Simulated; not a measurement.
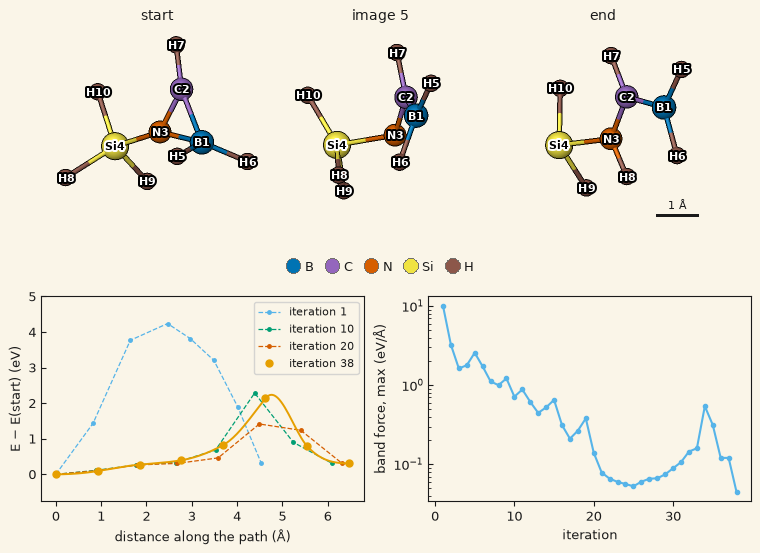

A nudged-elastic-band calculation for CH6BNSi. Images are numbered from 0 (start) to 7 (end). The plot follows the band through its iterations. A ball-and-stick model, seen from a free direction.

Level of theory: RKS PBE-D4/cc-pVDZ. Run with 6 movable images; no climbing image; force threshold 0.05 eV/Å; iteration limit 60; starting path through a guess of the saddle point.

Judge this run.

Answer. The run is converged, with reservations. The band converged in 38 iterations. The largest component of the band force went from 10 to 0.044 eV/Å. No image climbed, so unless symmetry puts the highest image on the saddle point, the true maximum along this path can be higher. The first iteration put the highest image at 4.24 eV. The energy climbs by 2.13 eV to image 5 and then falls by 1.83 eV, so the end point sits at +0.31 eV.

Cost: 4 min on 2 threads of Intel(R) Xeon(R) Platinum 8488C (Sapphire Rapids) (shared host), peak memory 0.2 GiB.
